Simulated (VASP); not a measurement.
# CdTe: potential calculation

- system: CdTe (F-43m, 2 atoms in the cell)
- method: Kohn-Sham DFT of a periodic cell, PBEsol, VASP PAW PBE potentials, recommended, no spin polarisation (VASP 6.6.1)

The structure was built on a prototype by a generator; it need not be a known phase.

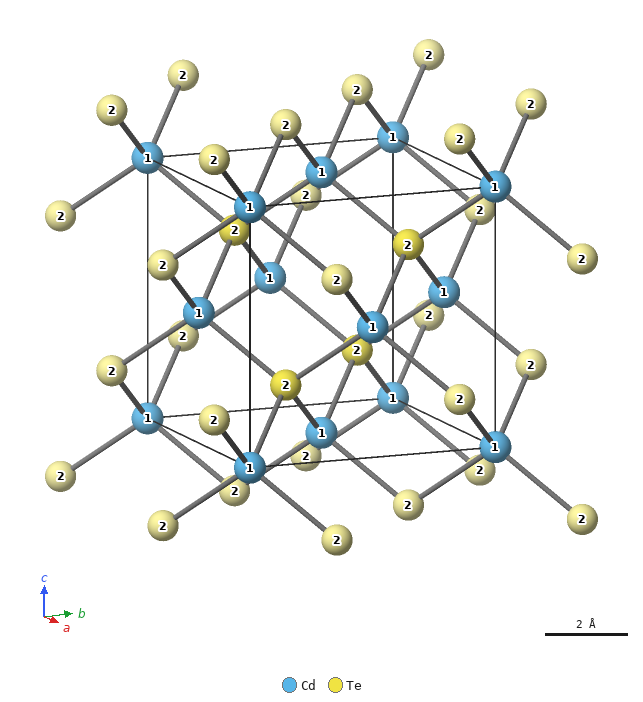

*The structure (ball-and-stick view of the cell 4 times as large as that of the calculation, set on its symmetry axes, seen slightly off an axis; neighbours outside the cell are drawn fainter; atoms are numbered from 1 in the order of the input).*

INCAR:
```
SYSTEM = CdTe
  PREC = Accurate
  ENCUT = 520
  EDIFF = 1E-6
  ISMEAR = 0
  SIGMA = 0.02
  LREAL = .FALSE.
  LASPH = .TRUE.
  NELM = 80
  ALGO = Normal
  ISIF = 2
  LWAVE = .FALSE.
  LCHARG = .TRUE.
  GGA = PS
  LVHAR = .TRUE.
```

KPOINTS:
```
Automatic mesh
0
G
  10 10 10
  0 0 0
```

POSCAR:
```
CdTe                                    
1.0
   -0.0000000000      3.2472359719      3.2472359719
    3.2472359719      0.0000000000      3.2472359719
    3.2472359719      3.2472359719     -0.0000000000
  Cd              Te            
     1     1
Direct
     0.0000000000000000    0.0000000000000000    0.0000000000000000
     0.2500000000000000    0.2500000000000000    0.2500000000000000
```

Run on 1 thread of Intel Xeon (Granite Rapids), 64 GiB of memory available, shared host.

Launch command:
```bash
cat potpaw_PBE.64/Cd/POTCAR potpaw_PBE.64/Te/POTCAR > POTCAR
mpirun -np 1 vasp_std > vasp.out
```

OSZICAR:
```
N       E                     dE             d eps       ncg     rms          rms(c)
DAV:   1     0.100570682129E+03    0.10057E+03   -0.83571E+03  1246   0.120E+03
DAV:   2    -0.154317734466E+01   -0.10211E+03   -0.97804E+02  1332   0.277E+02
DAV:   3    -0.570178011642E+01   -0.41586E+01   -0.41438E+01  1487   0.572E+01
DAV:   4    -0.574511264752E+01   -0.43333E-01   -0.43324E-01  1689   0.509E+00
DAV:   5    -0.574531603906E+01   -0.20339E-03   -0.20339E-03  1457   0.300E-01    0.538E+00
DAV:   6    -0.550878543083E+01    0.23653E+00   -0.53792E-01  1352   0.102E+01    0.452E+00
DAV:   7    -0.549144707293E+01    0.17338E-01   -0.11094E-01  1397   0.252E+00    0.184E+00
DAV:   8    -0.549044631310E+01    0.10008E-02   -0.96495E-03  1272   0.137E+00    0.534E-01
DAV:   9    -0.549040560835E+01    0.40705E-04   -0.79509E-04  1442   0.336E-01    0.117E-01
DAV:  10    -0.549043516980E+01   -0.29561E-04   -0.11601E-04  1312   0.115E-01    0.553E-02
DAV:  11    -0.549045920775E+01   -0.24038E-04   -0.47032E-05  1275   0.442E-02    0.317E-02
DAV:  12    -0.549045741602E+01    0.17917E-05   -0.48347E-06  1457   0.167E-02    0.171E-02
DAV:  13    -0.549045735338E+01    0.62640E-07   -0.34468E-07   726   0.442E-03
   1 F= -.54904574E+01 E0= -.54904574E+01  d E =-.197083E-20
```

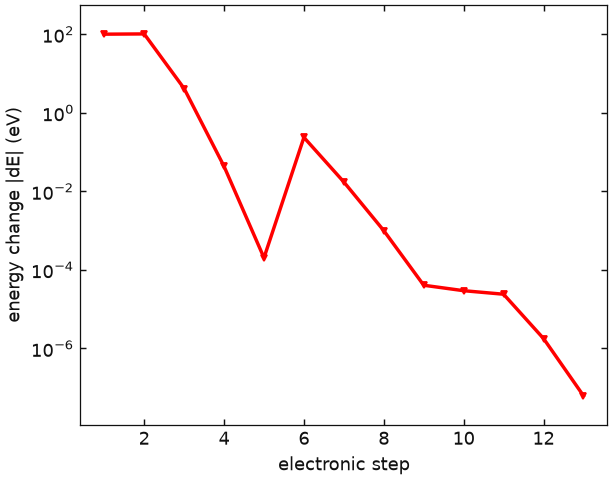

*Convergence of the self-consistent field: energy change |dE| against the electronic step.*

It takes 13 electronic steps. The density is held fixed in the first few steps, and dE rises again when its update begins.

Parts of OUTCAR:
```
SYSTEM = CdTe
   PREC = Accurate
   ENCUT = 520
   EDIFF = 1E-6
   ISMEAR = 0
   LREAL = .FALSE.
   LASPH = .TRUE.
   NELM = 80
   ISIF = 2
   GGA = PS

 ion  position               nearest neighbor table
   1  0.000  0.000  0.000-   2 2.81   2 2.81   2 2.81   2 2.81
   2  0.250  0.250  0.250-   1 2.81   1 2.81   1 2.81   1 2.81

  LATTYP: Found a face centered cubic cell.
 ALAT       =     6.4944719438

  Lattice vectors:

 A1 = (   0.0000000000,   3.2472359719,   3.2472359719)
 A2 = (   3.2472359719,   0.0000000000,   3.2472359719)
 A3 = (   3.2472359719,   3.2472359719,   0.0000000000)

Analysis of symmetry for initial positions (statically):
=====================================================================
 Subroutine PRICEL returns:
 Original cell was already a primitive cell.

 Routine SETGRP: Setting up the symmetry group for a
 face centered cubic supercell.

 Subroutine GETGRP returns: Found 24 space group operations
 (whereof 24 operations were pure point group operations)
 out of a pool of 48 trial point group operations.

The static configuration has the point symmetry T_d .

Analysis of symmetry for dynamics (positions and initial velocities):
=====================================================================
 Subroutine PRICEL returns:
 Original cell was already a primitive cell.

 Routine SETGRP: Setting up the symmetry group for a
 face centered cubic supercell.

 Subroutine GETGRP returns: Found 24 space group operations
 (whereof 24 operations were pure point group operations)
 out of a pool of 48 trial point group operations.

The dynamic configuration has the point symmetry T_d .

 Subroutine INISYM returns: Found 24 space group operations
 (whereof 24 operations are pure point group operations),
 and found     1 'primitive' translations

----------------------------------------------------------------------------------------

                                     Primitive cell

  volume of cell :      68.4812

  direct lattice vectors                    reciprocal lattice vectors
     0.000000000  3.247235972  3.247235972    -0.153977107  0.153977107  0.153977107
     3.247235972  0.000000000  3.247235972     0.153977107 -0.153977107  0.153977107
     3.247235972  3.247235972  0.000000000     0.153977107  0.153977107 -0.153977107

  length of vectors
     4.592285152  4.592285152  4.592285152     0.266696172  0.266696172  0.266696172

  position of ions in fractional coordinates (direct lattice)
     0.000000000  0.000000000  0.000000000
     0.250000000  0.250000000  0.250000000

  ion indices of the primitive-cell ions
   primitive index   ion index
                 1           1
                 2           2

----------------------------------------------------------------------------------------

 KPOINTS: Automatic mesh

Automatic generation of k-mesh.
 Grid dimensions read from file:
 generate k-points for:   10   10   10

 Generating k-lattice:

  Cartesian coordinates                     Fractional coordinates (reciprocal lattice)
    -0.015397711  0.015397711  0.015397711     0.100000000  0.000000000  0.000000000
     0.015397711 -0.015397711  0.015397711     0.000000000  0.100000000  0.000000000
     0.015397711  0.015397711 -0.015397711     0.000000000  0.000000000  0.100000000

  Length of vectors
     0.026669617  0.026669617  0.026669617

  Shift w.r.t. Gamma in fractional coordinates (k-lattice)
     0.000000000  0.000000000  0.000000000

 Subroutine IBZKPT returns following result:
 ===========================================

 Found     47 irreducible k-points:

 Following reciprocal coordinates:
            Coordinates               Weight
  0.000000  0.000000  0.000000      1.000000
  0.100000  0.000000  0.000000      8.000000
  0.200000  0.000000  0.000000      8.000000
  0.300000  0.000000  0.000000      8.000000
  0.400000  0.000000  0.000000      8.000000
  0.500000  0.000000  0.000000      4.000000
  0.100000  0.100000  0.000000      6.000000
  0.200000  0.100000  0.000000     24.000000
  0.300000  0.100000  0.000000     24.000000
  0.400000  0.100000  0.000000     24.000000
  0.500000  0.100000  0.000000     24.000000
 -0.400000  0.100000  0.000000     24.000000
 -0.300000  0.100000  0.000000     24.000000
 -0.200000  0.100000  0.000000     24.000000
 -0.100000  0.100000  0.000000     12.000000
  0.200000  0.200000  0.000000      6.000000
  0.300000  0.200000  0.000000     24.000000
  0.400000  0.200000  0.000000     24.000000
  0.500000  0.200000  0.000000     24.000000
 -0.400000  0.200000  0.000000     24.000000
 -0.300000  0.200000  0.000000     24.000000
 -0.200000  0.200000  0.000000     12.000000
  0.300000  0.300000  0.000000      6.000000
  0.400000  0.300000  0.000000     24.000000
 [... further k-points ...]
   k-points           NKPTS =     47   k-points in BZ     NKDIM =     47   number of bands    NBANDS=     13
   number of dos      NEDOS =    301   number of ions     NIONS =      2
   total plane-waves  NPLWV =  46656
   dimension x,y,z NGX =    36 NGY =   36 NGZ =   36
   dimension x,y,z NGXF=    72 NGYF=   72 NGZF=   72
   ions per type =               1   1
   NGX,Y,Z   is equivalent  to a cutoff of  13.03, 13.03, 13.03 a.u.
   NGXF,Y,Z  is equivalent  to a cutoff of  26.06, 26.06, 26.06 a.u.
 SYSTEM =  CdTe
   PREC   = accura    normal or accurate (medium, high low for compatibility)
   ISTART =      0    job   : 0-new  1-cont  2-samecut
   ICHARG =      2    charge: 1-file 2-atom 10-const
   ISPIN  =      1    spin polarized calculation?
   LNONCOLLINEAR =      F non collinear calculations
   LSORBIT =      F    spin-orbit coupling
   LASPH  =      T    aspherical Exc in radial PAW
   ENCUT  =  520.0 eV  38.22 Ry    6.18 a.u.   8.54  8.54  8.54*2*pi/ulx,y,z
   NELM   =     80;   NELMIN=  2; NELMDL= -5     # of ELM steps
   EDIFF  = 0.1E-05   stopping-criterion for ELM
   LREAL  =      F    real-space projection
   EDIFFG = 0.1E-04   stopping-criterion for IOM
   NSW    =      0    number of steps for IOM
   IBRION =     -1    ionic relax: 0-MD 1-quasi-New 2-CG
   NFREE  =      0    steps in history (QN), initial steepest desc. (CG)
   ISIF   =      2    stress and relaxation
   ISYM   =      2    0-nonsym 1-usesym 2-fastsym
   POTIM  = 0.5000    time-step for ionic-motion
   TEBEG  =    0.0;   TEEND  =   0.0 temperature during run
   PSTRESS=    0.0 pullay stress
   NELECT =      18.0000    total number of electrons
   NUPDOWN=      -1.0000    fix difference up-down
   EMIN   =  10.00;   EMAX   =-10.00  energy-range for DOS
   EFERMI =   0.00;   METHOD = LEGACY
   ISMEAR =     0;   SIGMA  =   0.02  broadening in eV -4-tet -1-fermi 0-gaus
   EFERMI_NEDOS =   21; number of points for ismear=-14 and -15
   IALGO  =     38    algorithm
   IMIX   =      4    mixing-type and parameters
     AMIX     =   0.40;   BMIX     =  1.00
     AMIX_MAG =   1.60;   BMIX_MAG =  1.00
  volume/ion in A,a.u.               =      34.24       231.07
  Fermi-wavevector in a.u.,A,eV,Ry     =   1.048677  1.981713 14.962651  1.099724
  Thomas-Fermi vector in A             =   2.183609
   LORBIT       =      0    0 simple, 1 ext, 2 COOP (PROOUT), +10 PAW based schemes
   GGA     = PS    functional components
   LHFCALC =     F    Hartree Fock is set to
   AEXX    =    0.0000 exact exchange contribution
   IVDW    =     0    specifies the selected vdW correction
   LEPSILON=     F    determine dielectric tensor
   LRPA    =     F    only Hartree local field effects (RPA)
 non-spin polarized calculation
 Gauss-broadening in eV      SIGMA  =   0.02
  energy-cutoff  :      520.00
  volume of cell :       68.48
 maximum number of plane-waves:      1863
 NGX is ok and might be reduce to    36
   NGX = 17   NGY = 17   NGZ = 17

 number of electron      17.9999998 magnetization

 Free energy of the ion-electron system (eV)
  ---------------------------------------------------
  ext. energy  EPLUGINS =         0.00000000
  ---------------------------------------------------
  free energy    TOTEN  =        -5.49045735 eV

  energy without entropy =       -5.49045735  energy(sigma->0) =       -5.49045735

 E-fermi :   2.2761     XC(G=0):  -8.7541     alpha+bet : -7.3824

 val. band max:        2.1537873526   @ k =   0.0000   0.0000   0.0000
 cond. band min:       2.7980789691   @ k =   0.0000   0.0000   0.0000
 fundamental gap:      0.6442916165
 Fermi energy:         2.2760694287

 k-point     1 :       0.0000    0.0000    0.0000
  band No.  band energies     occupation
      1      -9.0231      2.00000
      2      -6.0789      2.00000
      3      -6.0789      2.00000
      4      -6.0789      2.00000
      5      -5.8183      2.00000
      6      -5.8183      2.00000
      7       2.1538      2.00000
      8       2.1538      2.00000
      9       2.1538      2.00000
     10       2.7981      0.00000
     11       6.7050      0.00000
     12       6.7050      0.00000
     13       6.7050      0.00000

 k-point     2 :       0.1000    0.0000    0.0000
  band No.  band energies     occupation
      1      -8.9849      2.00000
      2      -6.0716      2.00000
      3      -6.0716      2.00000
      4      -6.0509      2.00000
      5      -5.8190      2.00000
      6      -5.8190      2.00000
      7       1.2063      2.00000
      8       2.0627      2.00000
      9       2.0627      2.00000
     10       3.5345      0.00000
     11       6.6468      0.00000
     12       6.8471      0.00000
     13       6.8471      0.00000

 k-point     3 :       0.2000    0.0000    0.0000
  band No.  band energies     occupation
      1      -8.8844      2.00000
      2      -6.0535      2.00000
      3      -6.0535      2.00000
      4      -5.9591      2.00000
      5      -5.8195      2.00000
      6      -5.8195      2.00000
      7      -0.0156      2.00000
      8       1.8463      2.00000
      9       1.8463      2.00000
     10       4.0137      0.00000
     11       6.9913      0.00000
     12       7.1396      0.00000
     13       7.1396      0.00000

 k-point     4 :       0.3000    0.0000    0.0000
  band No.  band energies     occupation
      1      -8.7599      2.00000
      2      -6.0337      2.00000
      3      -6.0337      2.00000
      4      -5.8172      2.00000
      5      -5.8172      2.00000
      6      -5.7927      2.00000
      7      -1.1277      2.00000
      8       1.6116      2.00000
      9       1.6116      2.00000
     10       4.0249      0.00000
     11       7.3124      0.00000
     12       7.3124      0.00000
     13       7.9404      0.00000

 k-point     5 :       0.4000    0.0000    0.0000
  band No.  band energies     occupation
      1      -8.6601      2.00000
      2      -6.0202      2.00000
      3      -6.0202      2.00000
      4      -5.8122      2.00000
      5      -5.8122      2.00000
      6      -5.5859      2.00000
      7      -1.9588      2.00000
      8       1.4410      2.00000
      9       1.4410      2.00000
     10       3.9254      0.00000
     11       7.3113      0.00000
     12       7.3113      0.00000
     13       8.8644      0.00000

 [... the levels of 18 k-points are left out ...]

 k-point    24 :       0.4000    0.3000    0.0000
  band No.  band energies     occupation
      1      -8.5988      2.00000
      2      -5.9649      2.00000
      3      -5.9559      2.00000
      4      -5.8969      2.00000
      5      -5.7955      2.00000
      6      -5.5704      2.00000
      7      -1.5399      2.00000
      8       0.4514      2.00000
      9       0.6324      2.00000
     10       4.9326      0.00000
     11       5.4047      0.00000
     12       8.7925      0.00000
     13       9.5326      0.00000

 [... further k-points ...]

------------------------ aborting loop because EDIFF is reached ----------------------------------------

  FORCE on cell =-STRESS in cart. coord.  units (eV):
  Direction    XX          YY          ZZ          XY          YZ          ZX
  --------------------------------------------------------------------------------------
  -------------------------------------------------------------------------------------
  Total        0.0267539      0.0267539      0.0267539      0.0000000      0.0000000      0.0000000
  in kB        0.6259313      0.6259313      0.6259313      0.0000000      0.0000000      0.0000000
  external PRESSURE =       0.6259313 kB  Pullay stress =       0.0000000 kB

 VOLUME and BASIS-vectors are now :
 -----------------------------------------------------------------------------
  energy-cutoff  :      520.00
  volume of cell :       68.48
      direct lattice vectors                 reciprocal lattice vectors
     0.000000000  3.247235972  3.247235972    -0.153977107  0.153977107  0.153977107
     3.247235972  0.000000000  3.247235972     0.153977107 -0.153977107  0.153977107
     3.247235972  3.247235972  0.000000000     0.153977107  0.153977107 -0.153977107

 POSITION                                       TOTAL-FORCE (eV/Angst)
 -----------------------------------------------------------------------------------
      0.00000      0.00000      0.00000         0.000000      0.000000      0.000000
      1.62362      1.62362      1.62362        -0.000000     -0.000000     -0.000000
 -----------------------------------------------------------------------------------
    total drift:                               -0.000000     -0.000000     -0.000000

  FREE ENERGIE OF THE ION-ELECTRON SYSTEM (eV)
  ---------------------------------------------------
  free  energy   TOTEN  =        -5.4904573534 eV

  energy  without entropy=       -5.4904573534  energy(sigma->0) =       -5.49045735
```

CONTCAR:
```
CdTe
   1.00000000000000
     0.0000000000000000    3.2472359718999999    3.2472359718999999
     3.2472359718999999    0.0000000000000000    3.2472359718999999
     3.2472359718999999    3.2472359718999999    0.0000000000000000
  Cd              Te
     1     1
Direct
     0.0000000000000000    0.0000000000000000    0.0000000000000000
     0.2500000000000000    0.2500000000000000    0.2500000000000000

  0.00000000E+00  0.00000000E+00  0.00000000E+00
  0.00000000E+00  0.00000000E+00  0.00000000E+00
```

Summary:

```json
{"quantity": "outcome", "value": "converged"}
{"quantity": "space group (tolerance 0.01 Å)", "value": "F-43m (216)"}
{"quantity": "electrons treated", "value": "18"}
{"quantity": "free energy", "value": "−5.4905 eV"}
{"quantity": "Fermi energy of the self-consistent step", "value": "2.276 eV"}
{"quantity": "gap on the k-point mesh", "value": "0.64 eV"}
{"quantity": "pressure", "value": "0.06 GPa"}
{"quantity": "largest force (length of the vector)", "value": "under 0.001 eV/Å"}
{"quantity": "wall time", "value": "20 s"}
{"quantity": "peak memory", "value": "0.22 GiB"}
```
